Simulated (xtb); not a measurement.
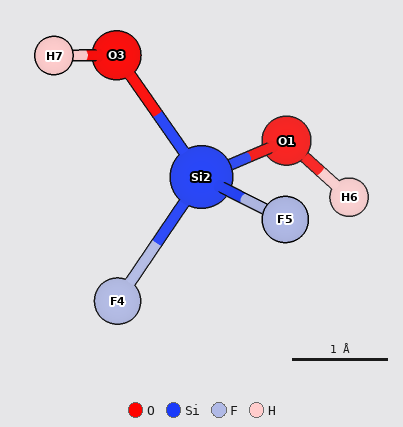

*The structure (ball-and-stick view, seen at a tilt; atoms are numbered from 1 in the order of the input).*

Bond lengths as drawn: F–Si 1.60 Å, H–O 0.95 Å and O–Si 1.59 Å.

**SiH₂O₂F₂: frequency calculation**

SiH₂O₂F₂, computed with GFN2-xTB (xtb 6.7.1).

The geometry was optimised with GFN2-xTB.

**Input (geom.xyz)**
```
7

O     -1.064720     0.530214     0.895300
Si    -0.009842    -0.017603    -0.166009
O      1.266463    -0.471483     0.673208
F     -0.601356    -1.204414    -1.055523
F      0.348409     1.070248    -1.278609
H     -1.897819     0.907816     0.627001
H      2.020065    -0.882778     0.259032
```

**File input.inp**
```
$hess
   step=0.0002
$end
```

Run on 1 thread of Intel Xeon @ 2.50GHz (Skylake/Cascade Lake), 189 GiB of memory available, shared host.

Command:
```bash
xtb geom.xyz --gfn2 --hess -I input.inp > out.txt
```

**The program's output**
```
* xtb version 6.7.1
   ID    Z sym.   atoms
    1    8 O      1, 3
    2   14 Si     2
    3    9 F      4, 5
    4    1 H      6, 7

           -------------------------------------------------
          |                Calculation Setup                |
           -------------------------------------------------

          program call               : xtb geom.xyz --gfn2 --hess -I input.inp
          coordinate file            : geom.xyz
          omp threads                :                     1

           -------------------------------------------------
          |                 G F N 2 - x T B                 |
           -------------------------------------------------

      * Hamiltonian:
        H0-scaling (s, p, d)           1.850000    2.230000    2.230000
        zeta-weighting                 0.500000
      * Dispersion:
        s8                             2.700000
        a1                             0.520000
        a2                             5.000000
        s9                             5.000000
      * Repulsion:
        kExp                           1.500000    1.000000
        rExp                           1.000000
      * Coulomb:
        alpha                          2.000000
        third order                    shell-resolved
        anisotropic                    true
        a3                             3.000000
        a5                             4.000000
        cn-shift                       1.200000
        cn-exp                         4.000000
        max-rad                        5.000000

          ...................................................
          :                      SETUP                      :
          :.................................................:
          :  # basis functions                  28          :
          :  # atomic orbitals                  27          :
          :  # shells                           13          :
          :  # electrons                        32          :
          :  max. iterations                   250          :
          :  Hamiltonian                  GFN2-xTB          :
          :  restarted?                      false          :
          :  GBSA solvation                  false          :
          :  PC potential                    false          :
          :  electronic temp.          300.0000000     K    :
          :  accuracy                    1.0000000          :
          :  -> integral cutoff          0.2500000E+02      :
          :  -> integral neglect         0.1000000E-07      :
          :  -> SCF convergence          0.1000000E-05 Eh   :
          :  -> wf. convergence          0.1000000E-03 e    :
          :  Broyden damping             0.4000000          :
          :  net charge                          0          :
          :  unpaired electrons                  0          :
          ...................................................

 iter      E             dE          RMSdq      gap      omega  full diag
   1    -20.6217290 -0.206217E+02  0.747E+00   11.61       0.0  T
   2    -20.6587566 -0.370276E-01  0.407E+00   10.63       1.0  T
   3    -20.6613382 -0.258152E-02  0.107E+00   10.70       1.0  T
   4    -20.6629157 -0.157757E-02  0.483E-01   10.41       1.0  T
   5    -20.6622229  0.692862E-03  0.449E-01   10.72       1.0  T
   6    -20.6632003 -0.977451E-03  0.218E-01   10.62       1.0  T
   7    -20.6634783 -0.278023E-03  0.235E-02   10.54       1.6  T
   8    -20.6634797 -0.138158E-05  0.320E-03   10.53      11.8  T
   9    -20.6634798 -0.404220E-07  0.185E-03   10.53      20.4  T
  10    -20.6634798 -0.889597E-08  0.140E-03   10.54      27.1  T
  11    -20.6634798 -0.105029E-07  0.299E-04   10.54     126.6  T
  12    -20.6634798 -0.524722E-09  0.233E-05   10.54    1620.6  T

   *** convergence criteria satisfied after 12 iterations ***

         #    Occupation            Energy/Eh            Energy/eV
      -------------------------------------------------------------
         1        2.0000           -0.9033443             -24.5813
       ...           ...                  ...                  ...
        10        2.0000           -0.5269659             -14.3395
        11        2.0000           -0.5179336             -14.0937
        12        2.0000           -0.5075720             -13.8117
        13        2.0000           -0.5040783             -13.7167
        14        2.0000           -0.5024819             -13.6732
        15        2.0000           -0.4984398             -13.5632
        16        2.0000           -0.4937441             -13.4355 (HOMO)
        17                         -0.1065765              -2.9001 (LUMO)
        18                         -0.0821366              -2.2350
        19                         -0.0800795              -2.1791
        20                          0.0567924               1.5454
        21                          0.0933336               2.5397
       ...                                ...                  ...
        27                          0.9626489              26.1950
      -------------------------------------------------------------
                  HL-Gap            0.3871676 Eh           10.5354 eV
             Fermi-level           -0.3001603 Eh           -8.1678 eV

 SCC (total)                   0 d,  0 h,  0 min,  0.050 sec
 SCC setup                      ...        0 min,  0.000 sec (  0.255%)
 Dispersion                     ...        0 min,  0.000 sec (  0.092%)
 classical contributions        ...        0 min,  0.000 sec (  0.041%)
 integral evaluation            ...        0 min,  0.011 sec ( 22.848%)
 iterations                     ...        0 min,  0.032 sec ( 64.048%)
 molecular gradient             ...        0 min,  0.003 sec (  6.680%)
 printout                       ...        0 min,  0.003 sec (  5.982%)

         :::::::::::::::::::::::::::::::::::::::::::::::::::::
         ::                     SUMMARY                     ::
         :::::::::::::::::::::::::::::::::::::::::::::::::::::
         :: total energy             -20.566809209071 Eh    ::
         :: gradient norm              0.000054642430 Eh/a0 ::
         :: HOMO-LUMO gap             10.535366799159 eV    ::
         ::.................................................::
         :: SCC energy               -20.663478929157 Eh    ::
         :: -> isotropic ES            0.084972336152 Eh    ::
         :: -> anisotropic ES         -0.000472298178 Eh    ::
         :: -> anisotropic XC         -0.004097650140 Eh    ::
         :: -> dispersion             -0.003261334536 Eh    ::
         :: repulsion energy           0.096669720086 Eh    ::
         :: add. restraining           0.000000000000 Eh    ::
         :: total charge               0.000000000000 e     ::
         :::::::::::::::::::::::::::::::::::::::::::::::::::::

           -------------------------------------------------
          |                Numerical Hessian                |
           -------------------------------------------------
step length          :   0.00020
SCC accuracy         :   0.30000
Hessian scale factor :   1.00000
frozen atoms in %    :   0.00000    0
RMS gradient         :   0.00005
estimated CPU  time      0.00 min

writing file <hessian>.

 projected vibrational frequencies (cm⁻¹)
eigval :       -0.00    -0.00    -0.00     0.00     0.00     0.00
eigval :       43.37   209.44   212.00   218.19   288.74   296.50
eigval :      301.14   762.86   775.33   809.07   882.41  1017.89
eigval :     1049.95  3676.07  3676.67
           -------------------------------------------------
          |                Property Printout                |
           -------------------------------------------------

    * Orbital Energies and Occupations

         #    Occupation            Energy/Eh            Energy/eV
      -------------------------------------------------------------
         1        2.0000           -0.9033443             -24.5812
       ...           ...                  ...                  ...
         4        2.0000           -0.7078000             -19.2602
         5        2.0000           -0.6554452             -17.8356
         6        2.0000           -0.5796767             -15.7738
         7        2.0000           -0.5781532             -15.7323
         8        2.0000           -0.5451355             -14.8339
         9        2.0000           -0.5425105             -14.7625
        10        2.0000           -0.5269659             -14.3395
        11        2.0000           -0.5179336             -14.0937
        12        2.0000           -0.5075720             -13.8117
        13        2.0000           -0.5040783             -13.7167
        14        2.0000           -0.5024819             -13.6732
        15        2.0000           -0.4984398             -13.5632
        16        2.0000           -0.4937442             -13.4355 (HOMO)
        17                         -0.1065763              -2.9001 (LUMO)
        18                         -0.0821364              -2.2350
        19                         -0.0800793              -2.1791
        20                          0.0567925               1.5454
        21                          0.0933337               2.5397
        22                          0.1202516               3.2722
        23                          0.1628988               4.4327
        24                          0.4591387              12.4938
        25                          0.8187670              22.2798
        26                          0.9491547              25.8278
        27                          0.9626490              26.1950
      -------------------------------------------------------------
                  HL-Gap            0.3871679 Eh           10.5354 eV
             Fermi-level           -0.3001603 Eh           -8.1678 eV

     #   Z          covCN         q      C6AA      α(0)
     1   8 O        1.576    -0.423    21.354     6.236
     2  14 Si       2.961     0.718   161.205    27.757
     3   8 O        1.576    -0.423    21.354     6.236
     4   9 F        0.705    -0.269    11.983     4.088
     5   9 F        0.705    -0.269    11.983     4.088
     6   1 H        0.811     0.333     0.629     1.245
     7   1 H        0.811     0.333     0.629     1.245

 Mol. C6AA /au·bohr⁶  :        874.940361
 Mol. C8AA /au·bohr⁸  :      31666.727801
 Mol. α(0) /au        :         50.893383

Wiberg/Mayer (AO) data.
largest (>0.10) Wiberg bond orders for each atom

 ---------------------------------------------------------------------------
     #   Z sym  total        # sym  WBO       # sym  WBO       # sym  WBO
 ---------------------------------------------------------------------------
     1   8 O    2.235 --     2 Si   1.224     6 H    0.872
     2  14 Si   4.539 --     1 O    1.224     3 O    1.224     4 F    1.033
                             5 F    1.033
     3   8 O    2.235 --     2 Si   1.224     7 H    0.872
     4   9 F    1.173 --     2 Si   1.033
     5   9 F    1.173 --     2 Si   1.033
     6   1 H    0.889 --     1 O    0.872
     7   1 H    0.889 --     3 O    0.872
 ---------------------------------------------------------------------------

Topologies differ in total number of bonds
Writing topology from bond orders to xtbtopo.mol

molecular dipole:
                 x           y           z       tot (Debye)
 q only:        0.031       0.013       0.264
   full:        0.016       0.007       0.141       0.361
molecular quadrupole (traceless):
                xx          xy          yy          xz          yz          zz
 q only:        7.167      -5.200      -1.654      -1.227       0.402      -5.512
  q+dip:        8.789      -6.320      -1.880      -1.531       0.476      -6.909
   full:        9.415      -6.750      -1.952      -1.649       0.502      -7.463

           -------------------------------------------------
          |               Frequency Printout                |
           -------------------------------------------------
 projected vibrational frequencies (cm⁻¹)
Molecule has the following symmetry elements: (C2) 2*(sigma)
It seems to be the C2v point group
eigval :       -0.00    -0.00    -0.00     0.00     0.00     0.00
eigval :       43.37   209.44   212.00   218.19   288.74   296.50
eigval :      301.14   762.86   775.33   809.07   882.41  1017.89
eigval :     1049.95  3676.07  3676.67
 reduced masses (amu)
   1: 17.20   2: 19.89   3: 18.64   4: 18.19   5: 19.98   6: 16.75   7:  2.89   8: 16.99
   9:  1.61  10: 16.59  11: 18.62  12: 18.84  13: 20.04  14: 17.69  15:  4.09  16:  3.19
  17: 23.14  18: 21.71  19: 20.48  20:  1.89  21:  1.90
 IR intensities (km·mol⁻¹)
   1:  0.01   2:  0.01   3:  0.02   4:  0.02   5:  0.01   6:  0.02   7:  0.51   8:  0.78
   9:255.86  10: 10.88  11: 13.65  12:113.38  13:114.82  14:  0.21  15: 78.08  16:322.41
  17:314.26  18:437.79  19:259.56  20:110.54  21:  9.59
 Raman intensities (Ä⁴*amu⁻¹)
   1:  0.00   2:  0.00   3:  0.00   4:  0.00   5:  0.00   6:  0.00   7:  0.00   8:  0.00
   9:  0.00  10:  0.00  11:  0.00  12:  0.00  13:  0.00  14:  0.00  15:  0.00  16:  0.00
  17:  0.00  18:  0.00  19:  0.00  20:  0.00  21:  0.00
 output can be read by thermo (or use thermo option).
 writing <g98.out> molden fake output.
 recommended (thermochemical) frequency scaling factor: 1.0
           -------------------------------------------------
          |             Thermodynamic Functions             |
           -------------------------------------------------

c2v symmetry found (for desy threshold:  0.10E+00) used in thermo

          ...................................................
          :                      SETUP                      :
          :.................................................:
          :  # frequencies                          15      :
          :  # imaginary freq.                       0      :
          :  linear?                             false      :
          :  only rotor calc.                    false      :
          :  symmetry                              c2v      :
          :  rotational number                       2      :
          :  scaling factor                  1.0000000      :
          :  rotor cutoff                   50.0000000 cm⁻¹ :
          :  imag. cutoff                  -20.0000000 cm⁻¹ :
          :.................................................:

    mode    ω/cm⁻¹     T·S(HO)/kcal·mol⁻¹    T·S(FR)/kcal·mol⁻¹   T·S(vib)
   ------------------------------------------------------------------------
       1     43.37    -1.52017 ( 36.16%)    -1.09774 ( 63.84%)    -1.25048
       2    209.44    -0.61076 ( 99.68%)    -0.63201 (  0.32%)    -0.61083
       3    212.00    -0.60416 ( 99.69%)    -0.62842 (  0.31%)    -0.60424
       4    218.19    -0.58858 ( 99.72%)    -0.61991 (  0.28%)    -0.58866
       5    288.74    -0.44165 ( 99.91%)    -0.53695 (  0.09%)    -0.44174
       6    296.50    -0.42831 ( 99.92%)    -0.52910 (  0.08%)    -0.42839
   ------------------------------------------------------------------------

   temp. (K)  partition function   enthalpy   heat capacity  entropy
                                   cal/mol     cal/K/mol   cal/K/mol   J/K/mol
 298.15  VIB   50.2                 2586.291     15.100     15.555
         ROT  0.535E+05              888.752      2.981     24.617
         INT  0.269E+07             3475.043     18.081     40.172
         TR   0.969E+27             1481.254      4.968     39.703
         TOT                        4956.2969    23.0495    79.8749   334.1966

       T/K    H(0)-H(T)+PV         H(T)/Eh          T*S/Eh         G(T)/Eh
   ------------------------------------------------------------------------
    298.15    0.789836E-02    0.402931E-01    0.379511E-01    0.234194E-02
   ------------------------------------------------------------------------

         :::::::::::::::::::::::::::::::::::::::::::::::::::::
         ::                  THERMODYNAMIC                  ::
         :::::::::::::::::::::::::::::::::::::::::::::::::::::
         :: total free energy         -20.564467267979 Eh   ::
         ::.................................................::
         :: total energy              -20.566809209073 Eh   ::
         :: zero point energy           0.032394720575 Eh   ::
         :: G(RRHO) w/o ZPVE           -0.030052779481 Eh   ::
         :: G(RRHO) contrib.            0.002341941094 Eh   ::
         :::::::::::::::::::::::::::::::::::::::::::::::::::::

           -------------------------------------------------
          | TOTAL ENERGY              -20.566809209073 Eh   |
          | TOTAL ENTHALPY            -20.526516126697 Eh   |
          | TOTAL FREE ENERGY         -20.564467267979 Eh   |
          | GRADIENT NORM               0.000054640437 Eh/α |
          | HOMO-LUMO GAP              10.535373644485 eV   |
           -------------------------------------------------

------------------------------------------------------------------------
------------------------------------------------------------------------
 total:
 *  cpu-time:     0 d,  0 h,  0 min,  0.349 sec
 * ratio c/w:     0.570 speedup
 SCF:
 *  cpu-time:     0 d,  0 h,  0 min,  0.011 sec
 * ratio c/w:     0.223 speedup
 analytical hessian:
 *  cpu-time:     0 d,  0 h,  0 min,  0.286 sec
 * ratio c/w:     0.646 speedup
```

**File vibspectrum**
```
$vibrational spectrum
#  mode     symmetry     wave number   IR intensity    selection rules
#                         cm**(-1)      (km*mol⁻¹)        IR
     1                      -0.00         0.00000          -
     2                      -0.00         0.00000          -
     3                      -0.00         0.00000          -
     4                       0.00         0.00000          -
     5                       0.00         0.00000          -
     6                       0.00         0.00000          -
     7        a             43.37         0.50967         YES
     8        a            209.44         0.78216         YES
     9        a            212.00       255.85768         YES
    10        a            218.19        10.88276         YES
    11        a            288.74        13.64518         YES
    12        a            296.50       113.37822         YES
    13        a            301.14       114.81827         YES
    14        a            762.86         0.20585         YES
    15        a            775.33        78.08347         YES
    16        a            809.07       322.41245         YES
    17        a            882.41       314.26080         YES
    18        a           1017.89       437.78608         YES
    19        a           1049.95       259.56326         YES
    20        a           3676.07       110.54289         YES
    21        a           3676.67         9.59398         YES
$end
```

**Standard error**
```
normal termination of xtb
```

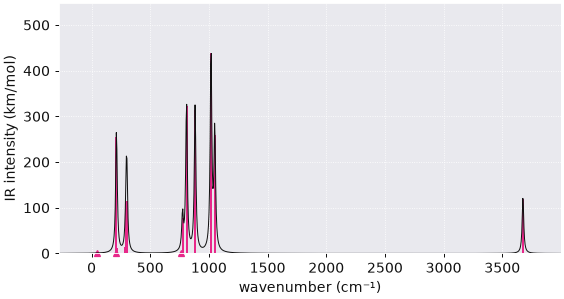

*Harmonic infrared spectrum, unscaled: sticks (degenerate modes added up, dark ones marked on the axis) with a Lorentzian envelope of 16 cm⁻¹ full width, scaled to the tallest stick.*

15 modes from 43 to 3677 cm⁻¹, none imaginary. The strongest line is at 1018 cm⁻¹ (438 km/mol). All modes, in cm⁻¹ (km/mol): 43 (0.5), 209 (0.8), 212 (256), 218 (10.9), 289 (13.6), 296 (113), 301 (115), 763 (0.2), 775 (78), 809 (322), 882 (314), 1018 (438), 1050 (260), 3676 (111), 3677 (9.6).

**Key numbers**

```json
{"quantity": "outcome", "value": "converged"}
{"quantity": "electrons treated", "value": "32"}
{"quantity": "total energy", "value": "−20.566809 hartree"}
{"quantity": "dispersion energy", "value": "−0.003261 hartree"}
{"quantity": "basis functions", "value": "28"}
{"quantity": "HOMO", "value": "−13.44 eV"}
{"quantity": "LUMO", "value": "−2.90 eV"}
{"quantity": "zero-point energy", "value": "0.032395 hartree"}
{"quantity": "dipole moment", "value": "0.36 D"}
{"quantity": "wavenumbers, lowest and highest", "value": "43 and 3677 cm⁻¹"}
{"quantity": "wall time", "value": "0.86 s"}
{"quantity": "peak memory", "value": "0.071 GiB"}
```
